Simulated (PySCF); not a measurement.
B4H10: NMR shielding calculation

B4H10 (arachno-B4H10), computed with GIAO PBE0/cc-pVDZ NMR shielding, non-relativistic, gas phase (PySCF 2.14.0).

The geometry comes from this level: B3LYP-D3(BJ)/def2-SVP. Figures and captions count atoms from 1; the log counts them from 0 in places.

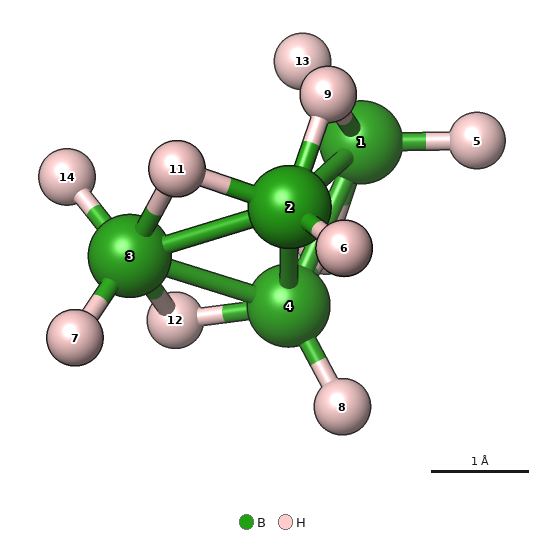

**Figure 1.** The structure as given in the input (ball-and-stick view, seen at a tilt; atoms are numbered from 1 in the order of the input).

Input:
```
{"job": {"kind": "nmr", "xc": "PBE0", "basis": "cc-pVDZ", "pop": false}, "charge": 0, "multiplicity": 1}
B      0.191785     0.968709     1.103216
B     -0.525919    -0.660998     0.549185
B     -0.444502    -0.378064    -1.292673
B      0.992610    -0.190159    -0.118633
H      0.677562     0.959942     2.202368
H     -0.539059    -1.701768     1.138175
H     -0.427343    -1.378314    -1.958515
H      1.902207    -0.944967     0.064593
H     -1.034840     0.270214     1.245985
H      1.301126     0.993900     0.218454
H     -1.449968    -0.610871    -0.319246
H      0.885168     0.113090    -1.346402
H     -0.305580     1.988386     0.691509
H     -0.952814     0.618264    -1.745835
```

The first line tells a small driver script what to run in PySCF; the rest is the geometry in Å.

Hardware: 1 CPU thread, shared host.

Command:
```bash
OMP_NUM_THREADS=1 python <driver script> task.json out
```

Log:
```
coarse grid: 10544 points
cycle   1  E = -105.1847345543  dE =  3.335e-01  |g| = 2.506e-01  |ddm| = 6.514e+00
cycle   2  E = -105.1907042072  dE = -5.970e-03  |g| = 2.297e-01  |ddm| = 1.231e+00
cycle   3  E = -105.2082235568  dE = -1.752e-02  |g| = 2.798e-02  |ddm| = 5.126e-01
cycle   4  E = -105.2084740238  dE = -2.505e-04  |g| = 7.207e-03  |ddm| = 6.610e-02
cycle   5  E = -105.2084916211  dE = -1.760e-05  |g| = 1.753e-03  |ddm| = 2.029e-02
cycle   6  E = -105.2084925916  dE = -9.704e-07  |g| = 3.250e-04  |ddm| = 4.489e-03
final grid: 98552 points
cycle   7  E = -105.2193908710  dE = -3.076e-05  |g| = 6.106e-03  |ddm| = 7.074e-02
cycle   8  E = -105.2193895755  dE =  1.295e-06  |g| = 6.559e-03  |ddm| = 2.635e-02
cycle   9  E = -105.2194036273  dE = -1.405e-05  |g| = 2.878e-04  |ddm| = 1.315e-02
cycle  10  E = -105.2194036533  dE = -2.604e-08  |g| = 1.079e-04  |ddm| = 8.405e-04
cycle  11  E = -105.2194036573  dE = -3.974e-09  |g| = 1.793e-05  |ddm| = 2.589e-04
cycle  12  E = -105.2194036574  dE = -1.058e-10  |g| = 2.653e-06  |ddm| = 5.058e-05
```

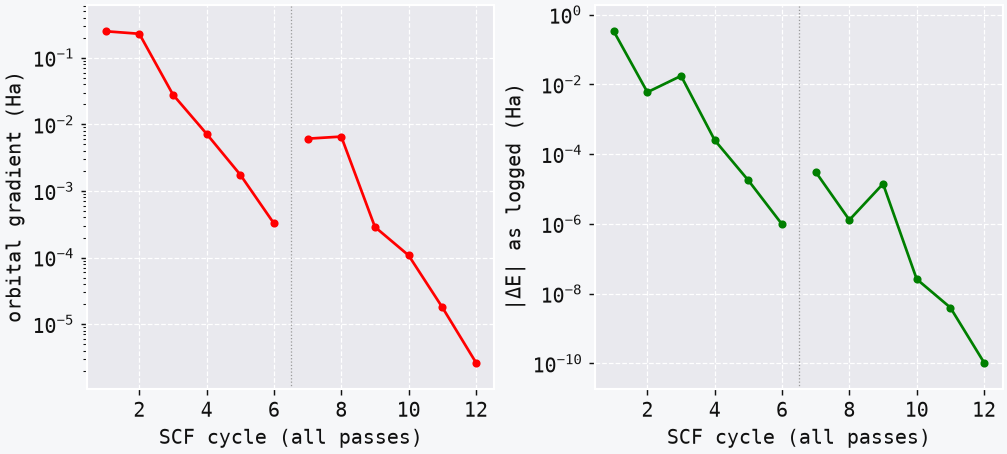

**Figure 2.** Convergence of the self-consistent field: orbital gradient and size of the energy change against the SCF cycle. The dotted line marks the change from a coarse to the final integration grid. The first 6 cycles use a coarse grid, the final grid takes over at cycle 7, and the field converges after 12 cycles in all.

```
converged SCF energy = -105.2194036574

GIAO shielding tensors (ppm)
atom      isotropic    diamagn.    paramagn.     s11        s22        s33       span
  0 B      121.515     199.207     -77.693     89.526    136.129    138.890     49.364
  1 B      156.625     201.087     -44.462    142.619    158.611    168.643     26.024
  2 B      121.510     199.356     -77.847     89.580    136.113    138.836     49.257
  3 B      156.642     201.071     -44.429    142.636    158.632    168.657     26.020
  4 H       28.666      29.555      -0.890     23.575     26.907     35.515     11.939
  5 H       29.544      30.058      -0.514     25.661     26.120     36.852     11.191
  6 H       28.665      29.701      -1.037     23.576     26.908     35.510     11.934
  7 H       29.543      30.040      -0.497     25.659     26.118     36.852     11.193
  8 H       32.943      31.002       1.940     30.134     31.054     37.640      7.506
  9 H       32.939      30.951       1.988     30.134     31.051     37.632      7.498
 10 H       32.950      31.113       1.837     30.145     31.062     37.645      7.500
 11 H       32.953      31.064       1.889     30.144     31.064     37.651      7.507
 12 H       28.324      31.247      -2.923     24.748     27.250     32.974      8.227
 13 H       28.331      31.314      -2.984     24.755     27.250     32.987      8.232
```

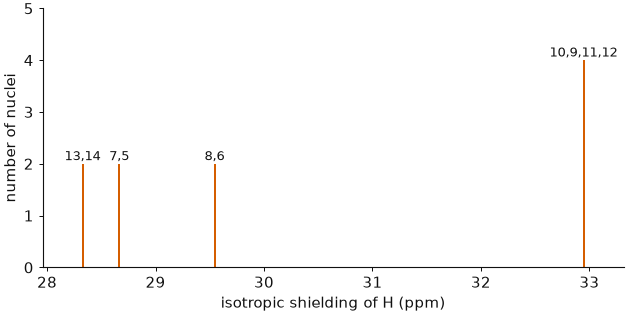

**Figure 3.** Isotropic shieldings of the hydrogen nuclei in this fixed geometry, labelled by atom number; shielding grows to the right, so chemical shift grows to the left. The least shielded is H13 (28.3 ppm), the most shielded H12 (33.0 ppm).

Summary:

- outcome: converged
- total energy: −105.219404 hartree
- HOMO: −9.06 eV
- LUMO: 0.16 eV
- dipole moment: 0.55 D
- isotropic shielding, B: 121.5 to 156.6 ppm
- isotropic shielding, H: 28.3 to 33.0 ppm
- wall time: 8.9 s
- peak memory: 0.5 GiB

Hardware used: one thread of Intel Xeon Platinum 8259CL. The machine was shared with other jobs.
